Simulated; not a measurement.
# Ga3As: candidate structures, part 2 of 3

2 trial structures of Ga3As are relaxed, then compared.

DFT PBE, scalar-relativistic, plane waves, PAW. Earlier steps stand in the parts before.

### 5 Candidate B: TiAl3 (D0_22) type (I4/mmm, No. 139)

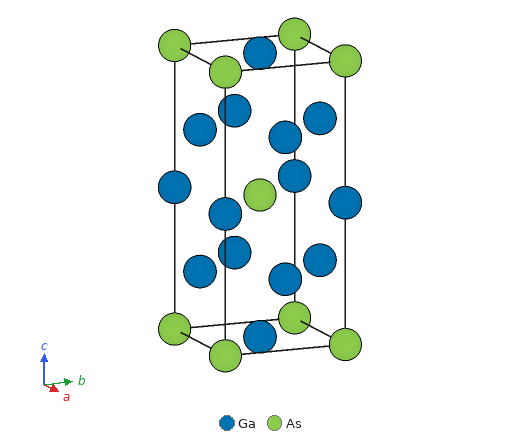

The start of candidate B, seen slightly off an axis (gallium blue, arsenic green); 1×1×1 cells, with atoms on the faces drawn twice.

```cif
data_structure
_symmetry_space_group_name_H-M 'I4/mmm'
_symmetry_Int_Tables_number 139
_cell_length_a 4.1583
_cell_length_b 4.1583
_cell_length_c 9.2886
_cell_angle_alpha 90.000
_cell_angle_beta 90.000
_cell_angle_gamma 90.000
_cell_volume 160.61
loop_
_atom_site_label
_atom_site_type_symbol
_atom_site_symmetry_multiplicity
_atom_site_Wyckoff_symbol
_atom_site_fract_x
_atom_site_fract_y
_atom_site_fract_z
_atom_site_occupancy
Ga1 Ga 2 b 0.50000 0.50000 0.00000 1
Ga2 Ga 4 d 0.50000 0.00000 0.25000 1
As1 As 2 a 0.00000 0.00000 0.00000 1
```

### 6 Quick check of gap, pressure and forces (candidate B)

input.yaml reads:

```yaml
crystal:
  lattice:
    - [-2.0791363849, 2.0791363849, 4.644304652]
    - [2.0791363849, -2.0791363849, 4.644304652]
    - [2.0791363849, 2.0791363849, -4.644304652]
  atoms:
    - { symbol: Ga, position: [0.5, 0.5, 0.0] }
    - { symbol: Ga, position: [0.25, 0.75, 0.5] }
    - { symbol: Ga, position: [0.75, 0.25, 0.5] }
    - { symbol: As, position: [0.0, 0.0, 0.0] }
basis:
  ecutwfc: 420
kpoints:
  mp_grid: { grid: [6, 6, 6] }
hamiltonian:
  xc: pbe
scf:
  occupations: { method: gaussian, width: 0.1 }
  lower_state_search: "off"
output:
  forces: true
  stress: true
  eigenvalues: true
```

Command:

```bash
dft run input.yaml --threads 1 --pin off --max-ram 2560MiB --backend cpu --events-out ev --progress --plain --runs-dir out
```

What it wrote, cut to the lines that bear on the results:

```text
Warning: RAYON_NUM_THREADS=1 ignored (pool sized by the plan → 1); use --threads N
[...]
Pseudopotentials: kind: paw
Pseudopotential: Ga, paw, valence charge 13, recommended cutoff 420 eV (normal), Ga.paw
Pseudopotential: As, paw, valence charge 15, recommended cutoff 420 eV (normal), As.paw
Functional definition: PBE
[...]
Crystal: 4 atoms, lattice volume = 80.306 Å³
[...]
--- Forces (eV/Å), atoms counted from 1 ---
  atom   1  Ga     0.00000000     0.00000000     0.00000000
  atom   2  Ga     0.00000000     0.00000000     0.00000000
  atom   3  Ga     0.00000000    -0.00000000     0.00000000
  atom   4  As     0.00000000     0.00000000     0.00000000
[...]
--- Stress (GPa, compression-positive) ---
       -0.859206      -0.000000       0.000000
       -0.000000      -0.859206       0.000000
       -0.000000      -0.000000      -1.898241
  P = ⅓ Tr σ = -1.2056 GPa (-12.056 kbar)
--- Band table (eV; the first three rows and the last of 30) ---
[...]
```

It took 2.2 s on 1 thread of Intel Xeon 6975P-C (Granite Rapids), shared host; peak memory 0.43 GiB.

The probe gives pressure -1.2 GPa, largest force 0.00 eV/Å, gap on this mesh none (metal). By this gap the next run takes a mesh of 16×16×16.

### 7 Relaxing cell and atoms (candidate B)

input.yaml, as its differences from that of step 6:

```diff
@@ -13,3 +13,3 @@
 kpoints:
-  mp_grid: { grid: [6, 6, 6] }
+  mp_grid: { grid: [16, 16, 16] }
 hamiltonian:
@@ -18,3 +18,2 @@
   occupations: { method: gaussian, width: 0.1 }
-  lower_state_search: "off"
 output:
@@ -23 +22,6 @@
   eigenvalues: true
+relax:
+  adjacent_minimum: "off"
+  f_tol: 0.01
+  max_steps: 80
+  cell: { stress_tol: 0.05 }
```

Command:

```bash
dft run input.yaml --threads 1 --pin off --max-ram 2560MiB --backend cpu --events-out ev --progress --plain --runs-dir out
```

What it wrote:

```text
Warning: RAYON_NUM_THREADS=1 ignored (pool sized by the plan → 1); use --threads N
Engine: dft, x86_64-unknown-linux-gnu
Pseudopotentials: kind: paw
Pseudopotential: Ga, paw, valence charge 13, recommended cutoff 420 eV (normal), Ga.paw
Pseudopotential: As, paw, valence charge 15, recommended cutoff 420 eV (normal), As.paw
Functional definition: PBE
  parameter kappa = 0.804
  parameter beta = 0.06672455060314922
  exchange = pbe_x(kappa = kappa, mu = beta*pi^2/3)
  correlation = pbe_c(beta = beta)
Crystal: 4 atoms, lattice volume = 80.306 Å³
Basis set: ecut = 420 eV, 1555 PW (Γ), exchange–correlation on 80×80×80 points (8 copies of the dense FFT grid, shifted against one another)
Bands: 33, of which v1, the nominal top of the filled ones, is band 27 counted from 1 (26 counted from 0)
Symmetry: 16 space group operations
Space group: I4/mmm (ITA 139), of the structure as read, at distance tolerance 4.3e-5 Å
k-points: 349 of 4096
Non-local potential: Ga, projectors of the file, l = 0: 2, l = 1: 2, l = 2: 3, l = 3: 1
Non-local potential: As, projectors of the file, l = 0: 2, l = 1: 2, l = 2: 3, l = 3: 1
PAW form: soft (Blöchl's): semilocal exchange-correlation on the pseudo side does not see the compensation charge
PAW one-centre angular grid: Ga, 590 points (default); XC on 64 Gauss nodes
PAW one-centre angular grid: As, 590 points (default); XC on 64 Gauss nodes
Initial density: superposition of atomic densities (neutral atoms: chi_scale 0, normalization atom), corrected by the library's trained network
Initial wavefunctions: pseudopotential atomic-orbital guess
Functional: x = pbe(κ = 0.804, μ = 0.2195149727645171), c = pbe(β = 0.06672455060314922)
SCF iter   1: F=—  HF=-16204.819430 eV  |F-HF|=—  |Δ(HF+E_count)|=         —  Δρ=1.27e-3  dr2=1.67e-3  ethr=1.77e-3  ⟨swp⟩=6.1  Hψ=44752  notcnv=0  defer=24
preconditioner: auto → Kerker (q_TF=auto, 2.554 Å⁻¹)  [metal: Δε(μ)=0.004 eV  Ē_g=14.735 eV  σ=0.100 eV  W_gap=0.02  n_scr=30 (ndim 8)  ℏωp=27.5 eV  f_vac=0.000  D(μ)=2.08/eV (n_scr^D=14)]
SCF iter   2: F=—  HF=-16204.818088 eV  |F-HF|=—  |Δ(HF+E_count)|=   1.34e-3  Δρ=6.93e-4  dr2=5.57e-4  ethr=3.09e-6  ⟨swp⟩=1.4  Hψ=15557  notcnv=0  defer=26
SCF iter   3: F=—  HF=-16204.818138 eV  |F-HF|=—  |Δ(HF+E_count)|=   4.95e-5  Δρ=3.71e-4  dr2=8.29e-5  ethr=1.03e-6  ⟨swp⟩=2.0  Hψ=18732  notcnv=0  defer=26
SCF iter   4: F=—  HF=-16204.818071 eV  |F-HF|=—  |Δ(HF+E_count)|=   6.74e-5  Δρ=9.97e-5  dr2=8.31e-6  ethr=1.53e-7  ⟨swp⟩=2.0  Hψ=18762  notcnv=0  defer=26
SCF iter   5: F=—  HF=-16204.818071 eV  |F-HF|=—  |Δ(HF+E_count)|=   3.93e-7  Δρ=3.70e-5  dr2=7.88e-7  ethr=1.54e-8  ⟨swp⟩=2.0  Hψ=18758  notcnv=0  defer=26
SCF iter   6: F=—  HF=-16204.818071 eV  |F-HF|=—  |Δ(HF+E_count)|=   2.48e-7  Δρ=1.00e-5  dr2=6.42e-8  ethr=1.85e-10  ⟨swp⟩=6.0  Hψ=57607  notcnv=0
SCF iter   7: F=-16204.818071 eV  HF=-16204.818071 eV  |F-HF|=1.42e-9  |Δ(HF+E_count)|=   1.19e-7  Δρ=3.54e-6  dr2=9.78e-9  ethr=1.19e-10  ⟨swp⟩=4.5  Hψ=41529  notcnv=0
SCF 1 converged in 7 iterations: F = -16204.818071 eV  dr2 = 9.78e-9
relax step   1: F+E_penalty+E_count = -16204.81807056 eV  Δ(F+E_penalty+E_count) = +0.000e0 eV  max|allowed force component| = 1.908e-17 eV/Å  Δτ_max = 0.0000 Å  P = -1.450 GPa  Ω = 80.306 Å³  (7 SCF iters, dr2 threshold 1.00e-7 eV, accepted)
Crystal: 4 atoms, lattice volume = 77.584 Å³
Basis set: ecut = 420 eV, 1547 PW (Γ), exchange–correlation on 80×80×80 points (8 copies of the dense FFT grid, shifted against one another)
Initial density: handed on by an earlier stage of this run
Initial wavefunctions: those handed on with the density
iter 1 solved again at ethr=5.21e-6 eV; its pass at ethr=3.10e-3 eV (dr2=2.81e-3 eV) is discarded
SCF iter   1: F=—  HF=-16204.830699 eV  |F-HF|=—  |Δ(HF+E_count)|=         —  Δρ=1.22e-3  dr2=2.80e-3  ethr=5.21e-6  ⟨swp⟩=1.1  Hψ=55040  notcnv=0
preconditioner: auto → Kerker (q_TF=auto, 2.568 Å⁻¹)  [metal: Δε(μ)=0.011 eV  Ē_g=14.848 eV  σ=0.100 eV  W_gap=0.06  n_scr=30 (ndim 8)  ℏωp=28.0 eV  f_vac=0.000  D(μ)=1.92/eV (n_scr^D=10)]
SCF iter   2: F=—  HF=-16204.830217 eV  |F-HF|=—  |Δ(HF+E_count)|=   4.82e-4  Δρ=7.04e-4  dr2=9.07e-4  ethr=5.19e-6  ⟨swp⟩=1.1  Hψ=11555  notcnv=0
SCF iter   3: F=—  HF=-16204.830010 eV  |F-HF|=—  |Δ(HF+E_count)|=   2.08e-4  Δρ=1.87e-4  dr2=4.57e-5  ethr=1.68e-6  ⟨swp⟩=2.0  Hψ=20788  notcnv=0
SCF iter   4: F=—  HF=-16204.829990 eV  |F-HF|=—  |Δ(HF+E_count)|=   1.96e-5  Δρ=1.00e-4  dr2=9.62e-6  ethr=8.46e-8  ⟨swp⟩=2.0  Hψ=20945  notcnv=0
SCF iter   5: F=—  HF=-16204.829989 eV  |F-HF|=—  |Δ(HF+E_count)|=   1.10e-6  Δρ=3.58e-5  dr2=1.12e-6  ethr=1.78e-8  ⟨swp⟩=2.0  Hψ=18360  notcnv=0
SCF iter   6: F=-16204.829988 eV  HF=-16204.829988 eV  |F-HF|=1.50e-7  |Δ(HF+E_count)|=   7.17e-7  Δρ=1.71e-5  dr2=2.49e-7  ethr=7.41e-10  ⟨swp⟩=5.4  Hψ=50523  notcnv=0
SCF 2 converged in 6 iterations: F = -16204.829988 eV  dr2 = 2.49e-7
relax step   2: F+E_penalty+E_count = -16204.82998792 eV  Δ(F+E_penalty+E_count) = -1.192e-2 eV  max|allowed force component| = 1.561e-17 eV/Å  Δτ_max = 0.0000 Å  P = +0.187 GPa  Ω = 77.584 Å³  energy of the carried Pulay correction = +6.463e-4 eV  (6 SCF iters, dr2 threshold 4.00e-7 eV, accepted)
Crystal: 4 atoms, lattice volume = 77.884 Å³
iter 1 solved again at ethr=6.36e-8 eV; its pass at ethr=3.10e-3 eV (dr2=3.43e-5 eV) is discarded
SCF iter   1: F=—  HF=-16204.830090 eV  |F-HF|=—  |Δ(HF+E_count)|=         —  Δρ=1.40e-4  dr2=3.65e-5  ethr=6.36e-8  ⟨swp⟩=2.0  Hψ=53287  notcnv=0
preconditioner: auto → Kerker (q_TF=auto, 2.567 Å⁻¹)  [metal: Δε(μ)=0.016 eV  Ē_g=14.835 eV  σ=0.100 eV  W_gap=0.09  n_scr=30 (ndim 8)  ℏωp=27.9 eV  f_vac=0.000  D(μ)=1.94/eV (n_scr^D=10)]
SCF iter   2: F=—  HF=-16204.830084 eV  |F-HF|=—  |Δ(HF+E_count)|=   6.30e-6  Δρ=8.21e-5  dr2=1.16e-5  ethr=6.36e-8  ⟨swp⟩=1.2  Hψ=11574  notcnv=0
SCF iter   3: F=—  HF=-16204.830081 eV  |F-HF|=—  |Δ(HF+E_count)|=   2.57e-6  Δρ=2.33e-5  dr2=6.10e-7  ethr=2.15e-8  ⟨swp⟩=2.0  Hψ=20719  notcnv=0
SCF iter   4: F=—  HF=-16204.830081 eV  |F-HF|=—  |Δ(HF+E_count)|=   3.17e-7  Δρ=1.10e-5  dr2=9.82e-8  ethr=1.73e-10  ⟨swp⟩=5.7  Hψ=52420  notcnv=0
SCF iter   5: F=-16204.830081 eV  HF=-16204.830081 eV  |F-HF|=3.38e-8  |Δ(HF+E_count)|=   7.11e-9  Δρ=4.12e-6  dr2=1.62e-8  ethr=1.73e-10  ⟨swp⟩=4.3  Hψ=43109  notcnv=0
SCF 3 converged in 5 iterations: F = -16204.830081 eV  dr2 = 1.62e-8
relax step   3: F+E_penalty+E_count = -16204.83008107 eV  Δ(F+E_penalty+E_count) = -9.315e-5 eV  max|allowed force component| = 1.041e-17 eV/Å  Δτ_max = 0.0000 Å  P = -0.009 GPa  Ω = 77.884 Å³  energy of the carried Pulay correction = +5.738e-4 eV  (5 SCF iters, dr2 threshold 9.34e-8 eV, accepted)
[... from here on, the SCF cycles and remarks between the steps are left out ...]
relax step   4: F+E_penalty+E_count = -16204.83008916 eV  Δ(F+E_penalty+E_count) = -8.086e-6 eV  max|allowed force component| = 1.041e-17 eV/Å  Δτ_max = 0.0000 Å  P = +0.001 GPa  Ω = 77.871 Å³  energy of the carried Pulay correction = +5.768e-4 eV  (6 SCF iters, accepted)
relax step   5: F+E_penalty+E_count = -16204.83009628 eV  Δ(F+E_penalty+E_count) = -7.122e-6 eV  max|allowed force component| = 5.204e-18 eV/Å  Δτ_max = 0.0000 Å  P = +0.001 GPa  Ω = 77.872 Å³  energy of the carried Pulay correction = +5.761e-4 eV  (7 SCF iters, accepted)
relax step   6: F+E_penalty+E_count = -16204.83015045 eV  Δ(F+E_penalty+E_count) = -5.417e-5 eV  max|allowed force component| = 2.255e-17 eV/Å  Δτ_max = 0.0000 Å  P = +0.003 GPa  Ω = 77.880 Å³  energy of the carried Pulay correction = +5.732e-4 eV  (8 SCF iters, accepted)
relax step   7: F+E_penalty+E_count = -16204.83037432 eV  Δ(F+E_penalty+E_count) = -2.239e-4 eV  max|allowed force component| = 1.561e-17 eV/Å  Δτ_max = 0.0000 Å  P = +0.007 GPa  Ω = 77.895 Å³  energy of the carried Pulay correction = +5.672e-4 eV  (6 SCF iters, dr2 threshold 1.24e-8 eV, accepted)
relax step   8: F+E_penalty+E_count = -16204.83128213 eV  Δ(F+E_penalty+E_count) = -9.078e-4 eV  max|allowed force component| = 2.255e-17 eV/Å  Δτ_max = 0.0000 Å  P = +0.016 GPa  Ω = 77.927 Å³  energy of the carried Pulay correction = +5.552e-4 eV  (6 SCF iters, dr2 threshold 5.07e-8 eV, accepted)
relax step   9: F+E_penalty+E_count = -16204.83576994 eV  Δ(F+E_penalty+E_count) = -4.488e-3 eV  max|allowed force component| = 3.469e-18 eV/Å  Δτ_max = 0.0000 Å  P = +0.011 GPa  Ω = 78.034 Å³  energy of the carried Pulay correction = +5.192e-4 eV  (6 SCF iters, dr2 threshold 2.08e-7 eV, accepted)
relax step  10: F+E_penalty+E_count = -16204.85176732 eV  Δ(F+E_penalty+E_count) = -1.600e-2 eV  max|allowed force component| = 4.337e-18 eV/Å  Δτ_max = 0.0000 Å  P = +0.025 GPa  Ω = 78.151 Å³  energy of the carried Pulay correction = +4.719e-4 eV  (5 SCF iters, dr2 threshold 4.00e-7 eV, accepted)
relax step  11: F+E_penalty+E_count = -16204.87286868 eV  Δ(F+E_penalty+E_count) = -2.110e-2 eV  max|allowed force component| = 2.429e-17 eV/Å  Δτ_max = 0.0000 Å  P = +0.089 GPa  Ω = 78.091 Å³  energy of the carried Pulay correction = +4.467e-4 eV  (6 SCF iters, dr2 threshold 4.00e-7 eV, accepted)
relax step  12: F+E_penalty+E_count = -16204.87287479 eV  Δ(F+E_penalty+E_count) = -6.103e-6 eV  max|allowed force component| = 1.735e-17 eV/Å  Δτ_max = 0.0000 Å  P = +0.000 GPa  Ω = 78.230 Å³  energy of the carried Pulay correction = +4.137e-4 eV  (5 SCF iters, dr2 threshold 2.31e-8 eV, accepted)
Basis set: ecut = 420 eV, 1541 PW (Γ), exchange–correlation on 72×72×72 points (8 copies of the dense FFT grid, shifted against one another)
Initial wavefunctions: pseudopotential atomic-orbital guess (no wavefunctions were taken with the density)
iter 1 solved again at ethr=2.25e-8 eV; its pass at ethr=3.10e-3 eV (dr2=1.22e-5 eV) is discarded
SCF iter   1: F=—  HF=-16204.869873 eV  |F-HF|=—  |Δ(HF+E_count)|=         —  Δρ=7.89e-4  dr2=1.21e-5  ethr=2.25e-8  ⟨swp⟩=2.7  Hψ=69909  notcnv=0
preconditioner: auto → Kerker (q_TF=auto, 2.565 Å⁻¹)  [metal: Δε(μ)=0.005 eV  Ē_g=14.797 eV  σ=0.100 eV  W_gap=0.03  n_scr=22 (ndim 8)  ℏωp=27.8 eV  f_vac=0.000  D(μ)=1.46/eV (n_scr^D=10)]
SCF iter   2: F=—  HF=-16204.871869 eV  |F-HF|=—  |Δ(HF+E_count)|=   2.00e-3  Δρ=4.04e-4  dr2=4.04e-6  ethr=2.24e-8  ⟨swp⟩=2.5  Hψ=19021  notcnv=0
SCF iter   3: F=—  HF=-16204.872535 eV  |F-HF|=—  |Δ(HF+E_count)|=   6.65e-4  Δρ=5.40e-5  dr2=7.34e-8  ethr=7.48e-9  ⟨swp⟩=2.0  Hψ=19164  notcnv=0
SCF iter   4: F=—  HF=-16204.872547 eV  |F-HF|=—  |Δ(HF+E_count)|=   1.16e-5  Δρ=6.60e-6  dr2=1.83e-8  ethr=1.36e-10  ⟨swp⟩=2.1  Hψ=19545  notcnv=0
SCF iter   5: F=—  HF=-16204.872547 eV  |F-HF|=—  |Δ(HF+E_count)|=   8.73e-8  Δρ=1.80e-6  dr2=2.57e-9  ethr=3.39e-11  ⟨swp⟩=2.0  Hψ=20889  notcnv=0
SCF iter   6: F=—  HF=-16204.872547 eV  |F-HF|=—  |Δ(HF+E_count)|=   3.83e-9  Δρ=1.42e-6  dr2=6.60e-10  ethr=4.77e-12  ⟨swp⟩=2.0  Hψ=20681  notcnv=0
SCF iter   7: F=—  HF=-16204.872547 eV  |F-HF|=—  |Δ(HF+E_count)|=   4.05e-9  Δρ=4.16e-7  dr2=9.92e-11  ethr=1.22e-12  ⟨swp⟩=3.0  Hψ=20947  notcnv=0
SCF iter   8: F=-16204.872547 eV  HF=-16204.872547 eV  |F-HF|=0.00e0  |Δ(HF+E_count)|=  2.66e-10  Δρ=1.39e-7  dr2=1.85e-11  ethr=1.00e-12  ⟨swp⟩=4.9  Hψ=42292  notcnv=0
SCF 13 converged in 8 iterations: F = -16204.872547 eV  dr2 = 1.85e-11
relax step  13: F+E_penalty+E_count = -16204.87254660 eV  Δ(F+E_penalty+E_count) = +3.282e-4 eV  max|allowed force component| = 2.602e-18 eV/Å  Δτ_max = 0.0000 Å  P = +0.001 GPa  Ω = 78.230 Å³  stress off target by 1.20e-2 GPa  SCF on the basis re-selected at this cell (its energy is not comparable with the rows above)  (8 SCF iters)
basis re-selected at this cell: Δ(F+E_penalty+E_count) = +3.282e-4 eV, ΔP = +0.001 GPa vs the last step (what re-selecting the basis moved, of the pressure what is left beyond the Pulay correction that the steps carried, after the strain that the cell walked since its last selection, with what the two solves' SCF thresholds leave and, on support functions, any second-order correction that the steps lacked; it is no measure of the basis error at this ecutwfc). The dense FFT grid was sized anew with the basis: this SCF ran on 36×36×36 points, the steps before it on 40×40×40, so part of this shift can come from that change (see relax.cell in the input reference). This SCF's stress stands 1.20e-2 GPa from its target on what of the cell is left free (relax.cell.stress_tol is 5.00e-2 GPa) and its largest allowed force component is 2.60e-18 eV/Å (relax.f_tol is 1.00e-2 eV/Å): within both
SCF converged after 8 iterations
Free energy (F): -16204.872547 eV
Harris-Foulkes:  -16204.872547 eV  (|F-HF|=0.00e0)
Internal energy: -16204.865259 eV  (E = F + TS)
E sigma→0 (E₀):  -16204.868903 eV
Entropy (-TS):   -0.007287 eV (-1.822 meV/atom)
Fermi energy:    9.979619 eV
--- Per-component energies (eV) ---
  E_band       = -334.974195
  E_kinetic    = 444.695863
  E_local      = -6918.732665  (includes V_loc(G=0)·N_el)
  E_nonlocal   = 594.679292
  E_hartree    = 3389.088592
  E_xc         = -287.303757
  E_vxc        = -253.266316  (∫ρ·V_xc dr)
  E_paw        = -7789.111584  (= ΣΔE_a)
  E_vpaw       = -980.527378  (= ΣTr[D̂ρ^β])
  E_aug_tail   = -0.000334  (compensation charges beyond the density's cutoff)
  E_ewald      = -5638.180667
  E_smearing   = -0.007287  (= −TS)
  E_closure    = -0.000000  (closes the sum)
  Σ components = -16204.872547   (vs F -16204.872547, Δ=0.00e0)
--- Forces (eV/Å), atoms counted from 1 ---
  atom   1  Ga     0.00000000    -0.00000000    -0.00000000
  atom   2  Ga    -0.00000000     0.00000000     0.00000000
  atom   3  Ga     0.00000000     0.00000000     0.00000000
  atom   4  As     0.00000000    -0.00000000     0.00000000
  max |Σ_I F_I| component: 3.47e-18 eV/Å
--- Stress (GPa, compression-positive) ---
        0.007375       0.000000      -0.000000
        0.000000       0.007375       0.000000
       -0.000000       0.000000      -0.011971
  P = ⅓ Tr σ = 0.0009 GPa (0.009 kbar)
--- Band table (eV; the first three rows and the last of 349) ---
  k-point 0: bands = ["-25.9116", "-25.9092", "-25.9092", "-25.9014", "-25.9013", "-5.0205", "-4.9807", "-4.9548", "-4.9318", "-4.9318", "-4.9083", "-4.9083", "-4.8946", "-4.8438", "-4.7997", "-4.7968", "-4.7786", "-4.7552", "-4.7552", "-4.7243", "-2.5386", "3.8420", "6.7003", "7.8804", "7.8804", "7.9728", "8.0901", "9.5689", "9.5689", "10.2202", "10.8596", "13.3963", "13.3963"]
  k-point 1: bands = ["-25.9116", "-25.9092", "-25.9092", "-25.9014", "-25.9013", "-5.0163", "-4.9776", "-4.9562", "-4.9309", "-4.9264", "-4.9136", "-4.9117", "-4.8853", "-4.8425", "-4.7997", "-4.7987", "-4.7810", "-4.7589", "-4.7582", "-4.7277", "-2.4880", "3.7396", "6.7369", "7.6111", "7.6465", "7.6499", "8.4750", "8.9622", "10.1388", "10.9588", "11.1660", "12.6732", "13.4932"]
  k-point 2: bands = ["-25.9115", "-25.9092", "-25.9092", "-25.9013", "-25.9013", "-5.0062", "-4.9673", "-4.9580", "-4.9286", "-4.9209", "-4.9194", "-4.9137", "-4.8681", "-4.8393", "-4.8053", "-4.8000", "-4.7874", "-4.7693", "-4.7691", "-4.7341", "-2.3375", "3.4820", "6.8025", "6.9560", "7.1369", "7.5123", "8.3114", "9.1148", "11.2194", "11.4868", "11.8695", "12.0434", "13.8046"]
  k-point 348: bands = ["-25.9116", "-25.9092", "-25.9092", "-25.9014", "-25.9013", "-5.0296", "-5.0140", "-5.0140", "-4.9969", "-4.9484", "-4.9038", "-4.8663", "-4.8289", "-4.8289", "-4.7997", "-4.7921", "-4.7491", "-4.7346", "-4.7346", "-4.7243", "-1.4818", "1.1000", "4.9665", "6.3262", "6.3262", "7.0908", "11.7962", "13.1372", "13.1372", "14.8066", "15.3264", "15.7932", "15.7932"]
--- Relaxed structure (12 steps of the walk, 12 accepted, 1 SCFs on fresh bases) ---
  F+E_penalty+E_count = -16204.87254660 eV   max|allowed force component| = 2.602e-18 eV/Å   (the final SCF, on the basis selected at the relaxed cell)
  cell:  # Å, volume = 78.2298 Å³
    - [-2.1698112509054357, 2.1698112509054357, 4.154019799103507]
    - [2.1698112509054357, -2.1698112509054357, 4.154019799103507]
    - [2.1698112509054357, 2.1698112509054357, -4.154019799103507]
  atoms:
    - { symbol: Ga, position: [0.5, 0.5, -6.554315702523516e-36] }
    - { symbol: Ga, position: [0.25, 0.75, 0.5] }
    - { symbol: Ga, position: [0.75, 0.25, 0.5] }
    - { symbol: As, position: [2.0767319376636046e-35, -4.562481469382823e-35, -4.883154747224729e-35] }
```

Wall time 5.3 min (1 thread of Intel Xeon 6975P-C (Granite Rapids), shared host); peak memory 0.94 GiB.

Relaxation path:

```
step  energy from step 1 (eV/cell)  largest force component (eV/Å)  pressure (GPa)  volume (Å³)
   1                        0.0000                          0.0000           -1.45        80.31
   2                       -0.0119                          0.0000            0.19        77.58
   3                       -0.0120                          0.0000           -0.01        77.88
   4                       -0.0120                          0.0000            0.00        77.87
   5                       -0.0120                          0.0000            0.00        77.87
   6                       -0.0121                          0.0000            0.00        77.88
   7                       -0.0123                          0.0000            0.01        77.90
   8                       -0.0132                          0.0000            0.02        77.93
   9                       -0.0177                          0.0000            0.01        78.03
  10                       -0.0337                          0.0000            0.02        78.15
  11                       -0.0548                          0.0000            0.09        78.09
  12                       -0.0548                          0.0000            0.00        78.23
  13                       -0.0545                          0.0000            0.00        78.23
```

Step 1 is the start. Step 13 repeats the geometry before it on a plane-wave basis chosen anew for that cell, so its energy need not be comparable with the rows above.

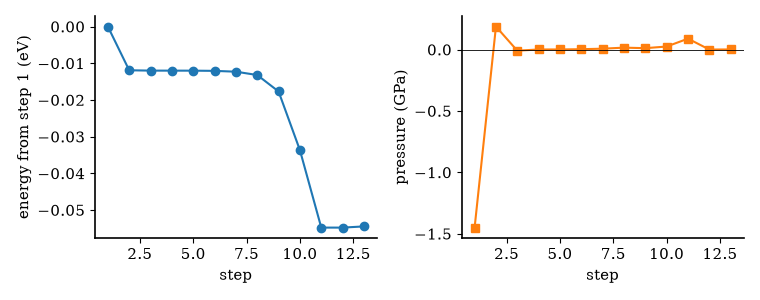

Energy and pressure along the relaxation.

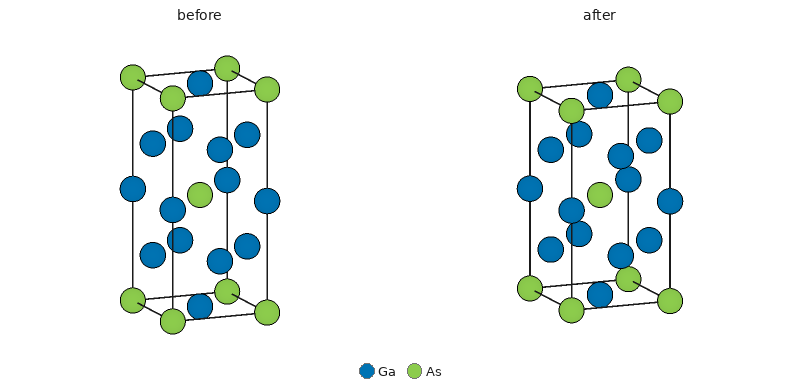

The structure before (left) and after (right) the relaxation, drawn at the same scale.

Lengths and angles in the start's conventional setting:

|  | before | after | change |
| --- | --- | --- | --- |
| a (Å) | 4.158 | 4.340 | +4.4 % |
| b (Å) | 4.158 | 4.340 | +4.4 % |
| c (Å) | 9.289 | 8.308 | -10.6 % |
| volume (Å³/atom) | 20.08 | 19.56 | -2.6 % |
| shortest distance (Å) | 2.940 | 3.004 | +2.2 % |
| space group (0.01 Å) | I4/mmm | I4/mmm | same |

The run keeps the 16 symmetry operations of the start, so it could not have lowered the symmetry.

[end of part 2 of 3]
